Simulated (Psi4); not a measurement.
**GeNH3 (SMILES [NH2][GeH]): r2SCAN/def2-TZVP**

Aim: the vertical singlet–triplet gap of GeNH3 at r2SCAN/def2-TZVP, from 2 runs. 

The calculation is run with Psi4 1.11.

## 1. The structure to begin with

GeNH3 has 5 atoms, charge 0, and is taken as a singlet. SMILES: `[NH2][GeH]`. Geometry: relaxed at PBE0-D4/def2-TZVP. This is one conformer, not always the lowest.

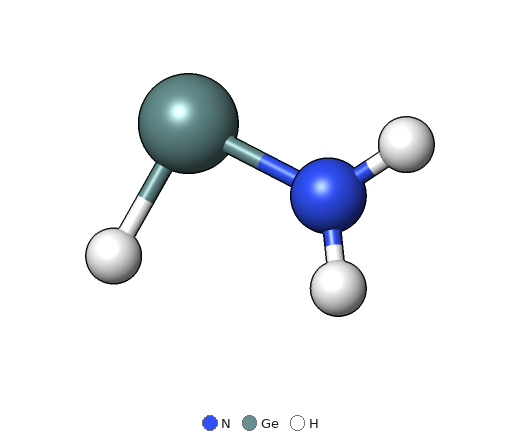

Viewed from a chosen angle; nitrogen blue, germanium teal, hydrogen white.

## 2. A single-point energy at r2SCAN/def2-TZVP

Contents of job.inp:

```
memory 1.6 GB

molecule {
  N     -0.084100    -0.602200     0.097400
  Ge     0.988800     0.853400     0.259800
  H      0.180600    -1.502000     0.465300
  H     -0.985000    -0.620100    -0.352500
  H     -0.050300     1.797200    -0.511300
  units angstrom
  symmetry c1
  no_reorient
  no_com
}

set {
  basis def2-TZVP
  puream true
  e_convergence 1e-09
  d_convergence 1e-08
  scf_type pk
  dft_radial_points 99
  dft_spherical_points 590
}

E, wfn = energy("r2scan", return_wfn=True)
oeprop(wfn, "DIPOLE", "MULLIKEN_CHARGES", "MAYER_INDICES", title="R2SCAN")
```

The run is started by

```console
psi4 -i job.inp -o job.out -n 1
```

job.out:

```text
[...]
  Running in c1 symmetry.
[...]
  Nuclear repulsion =   98.834760907510130
[...]
  Multiplicity = 1
[...]
  Nalpha       = 21
  Nbeta        = 21
[...]
    Number of basis functions: 97
[...]
   @RKS iter   1: -2131.87850956339025   -1.76234e+00   3.21285e-02 ADIIS/DIIS
[...]
   @RKS iter  13: -2133.52963113316218   -1.81899e-12   1.12126e-09 DIIS
[...]
    Orbital Energies [Eh]
    ---------------------
    Doubly Occupied:
       1A   -398.132546     2A    -49.569770     3A    -44.061310
       4A    -44.058886     5A    -44.057765     6A    -14.163283
       7A     -6.136293     8A     -4.293794     9A     -4.286123
      10A     -4.281626    11A     -1.105581    12A     -1.102476
      13A     -1.098930    14A     -1.097353    15A     -1.093307
      16A     -0.815784    17A     -0.486200    18A     -0.466666
      19A     -0.322858    20A     -0.260662    21A     -0.210674
[...]
  @RKS Final Energy: -2133.52963113316218
   => Energetics <=
    Nuclear Repulsion Energy =             98.8347609075101303
    One-Electron Energy =               -3168.4958293444460651
    Two-Electron Energy =                1023.1583636561664434
    DFT Exchange-Correlation Energy =     -87.0269263523924934
    Empirical Dispersion Energy =           0.0000000000000000
    VV10 Nonlocal Energy =                  0.0000000000000000
    Total Energy =                      -2133.5296311331621837
[...]
 Multipole Moments:
 ------------------------------------------------------------------------------------
     Multipole            Electronic (a.u.)      Nuclear  (a.u.)        Total (a.u.)
 ------------------------------------------------------------------------------------
 L = 1.  Multiply by 2.5417464519 to convert [e a0] to [Debye]
 Dipole X            :        -57.4231875           57.0663275           -0.3568601
 Dipole Y            :        -43.5922832           43.0262293           -0.5660539
 Dipole Z            :        -16.2783042           16.2457865           -0.0325176
 Magnitude           :                                                    0.6699430
[...]
  Mulliken Charges: (a.u.)
   Center  Symbol    Alpha    Beta     Spin     Total
       1     N     3.79301  3.79301  0.00000 -0.58602
       2    GE    15.91210 15.91210  0.00000  0.17580
       3     H     0.37998  0.37998  0.00000  0.24004
       4     H     0.37491  0.37491  0.00000  0.25019
       5     H     0.54000  0.54000  0.00000 -0.08001
   Total alpha = 21.00000, Total beta = 21.00000, Total charge =  0.00000
  Mayer Bond Indices:
[...]
```

Wall time 22 s (1 thread of Intel Xeon 6975P-C (Granite Rapids), shared host); peak memory 0.83 GiB.

## 3. The triplet

Contents of geh3n.json:

```json
{
 "schema_name": "qcschema_input",
 "schema_version": 1,
 "molecule": {
  "schema_name": "qcschema_molecule",
  "schema_version": 2,
  "symbols": ["N", "Ge", "H", "H", "H"],
  "geometry": [-0.15892597, -1.13799307, 0.18405932, 1.86856119, 1.61269227, 0.49095085, 0.34128454, -2.83836864, 0.87928957, -1.86138023, -1.17181917, -0.66612846, -0.09505322, 3.39621579, -0.96621697],
  "molecular_charge": 0,
  "molecular_multiplicity": 3,
  "fix_symmetry": "c1",
  "fix_com": true,
  "fix_orientation": true
 },
 "driver": "energy",
 "model": {
  "method": "r2scan",
  "basis": "def2-TZVP"
 },
 "keywords": {
  "reference": "uks",
  "puream": true,
  "e_convergence": 1e-09,
  "d_convergence": 1e-08,
  "scf_type": "pk",
  "dft_radial_points": 99,
  "dft_spherical_points": 590,
  "maxiter": 200,
  "scf_properties": ["QUADRUPOLE", "MULLIKEN_CHARGES", "MAYER_INDICES"]
 }
}
```

The run is started by

```console
psi4 --qcschema geh3n.json -n 1 --memory 1600MB
```

stdout:

```text
[...]
  Running in c1 symmetry.
[...]
  Nuclear repulsion =   98.834761047303033
[...]
  Multiplicity = 3
[...]
  Nalpha       = 22
  Nbeta        = 20
[...]
    Number of basis functions: 97
[...]
   @UKS iter   1: -2131.69914128979917   -1.58297e+00   3.24302e-02 DIIS/ADIIS
[...]
   @UKS iter  15: -2133.43955735197596   -5.00222e-12   5.04281e-09 DIIS
[...]
   @S^2 Observed:                2.005813510E+00
[...]
    Orbital Energies [Eh]
    ---------------------
    Alpha Occupied:
       1A   -398.153646     2A    -49.588939     3A    -44.079953
       4A    -44.079504     5A    -44.078478     6A    -14.144643
       7A     -6.157483     8A     -4.310728     9A     -4.307828
      10A     -4.307371    11A     -1.126050    12A     -1.122786
      13A     -1.121658    14A     -1.120607    15A     -1.119023
      16A     -0.807642    17A     -0.506569    18A     -0.460471
      19A     -0.342522    20A     -0.275597    21A     -0.258023
      22A     -0.124609
    Alpha Virtual:
      23A     -0.020159    24A      0.041149    25A      0.089350
[...]
  @UKS Final Energy: -2133.43955735197596
   => Energetics <=
    Nuclear Repulsion Energy =             98.8347610473030329
    One-Electron Energy =               -3167.8896873994926864
    Two-Electron Energy =                1022.6498660634877069
    DFT Exchange-Correlation Energy =     -87.0344970632738324
    Empirical Dispersion Energy =           0.0000000000000000
    VV10 Nonlocal Energy =                  0.0000000000000000
    Total Energy =                      -2133.4395573519759637
[...]
 Multipole Moments:
 ------------------------------------------------------------------------------------
     Multipole            Electronic (a.u.)      Nuclear  (a.u.)        Total (a.u.)
 ------------------------------------------------------------------------------------
 L = 1.  Multiply by 2.5417464519 to convert [e a0] to [Debye]
 Dipole X            :        -57.1944361           57.0663274           -0.1281088
 Dipole Y            :        -43.4157343           43.0262291           -0.3895051
 Dipole Z            :        -16.2090331           16.2457866            0.0367535
 Magnitude           :                                                    0.4116758
 L = 2.  Multiply by 1.3450342976 to convert [e a0^2] to [Debye ang]
 Quadrupole XX       :       -132.7972995          115.4957183          -17.3015812
 Quadrupole XY       :        -98.4967937           98.5849390            0.0881453
[...]
  Mulliken Charges: (a.u.)
   Center  Symbol    Alpha    Beta     Spin     Total
       1     N     3.88278  3.73939  0.14339 -0.62217
       2    GE    16.76986 15.13676  1.63310  0.09338
       3     H     0.37898  0.38872 -0.00974  0.23229
       4     H     0.38253  0.36569  0.01684  0.25178
       5     H     0.58585  0.36943  0.21641  0.04472
   Total alpha = 22.00000, Total beta = 20.00000, Total charge = -0.00000
  Mayer Bond Indices:
  Total Bond Index:
[...]
```

The result, in JSON:

```text
{
 "driver": "energy",
 "model": {
  "method": "r2scan",
  "basis": "def2-TZVP"
 },
 "success": true,
 "return_result": -2133.439557351976,
 "properties": {
  "calcinfo_nbasis": 97,
  "calcinfo_nmo": 97,
  "calcinfo_nalpha": 22,
  "calcinfo_nbeta": 20,
  "calcinfo_natom": 5,
  "nuclear_repulsion_energy": 98.83476104730303,
  "return_energy": -2133.439557351976,
  "scf_one_electron_energy": -3167.8896873994927,
  "scf_two_electron_energy": 1022.6498660634877,
  "scf_xc_energy": -87.03449706327383,
  "scf_dipole_moment": [-0.12810875951817735, -0.3895051459325529, 0.03675346760040199],
  "scf_total_energy": -2133.439557351976,
  "scf_iterations": 15
 }
}
```

Run time: 35 s. Hardware: 1 thread of Intel Xeon 6975P-C (Granite Rapids), shared host; peak memory 0.83 GiB.

## 4. Summary of results

At r2SCAN/def2-TZVP:

| quantity | value |
| --- | --- |
| singlet: total energy | -2133.52963 Eh |
| singlet: dipole moment | 1.70 D |
| singlet: HOMO energy | -5.73 eV |
| singlet: LUMO energy | -2.33 eV |
| singlet: HOMO–LUMO gap | 3.41 eV |
| triplet: total energy | -2133.43956 Eh |
| triplet: dipole moment | 1.05 D |
| triplet: HOMO energy (highest over α and β) | -3.39 eV |
| triplet: ⟨S²⟩ | 2.006 |
| vertical energy of the triplet above the singlet | 2.451 eV |

In words: At this shape the triplet lies 2.45 eV (57 kcal/mol) above the singlet. Mulliken charges (singlet) run from -0.59 on N1 to +0.25 on H4. Mulliken charges (triplet) run from -0.62 on N1 to +0.25 on H4.
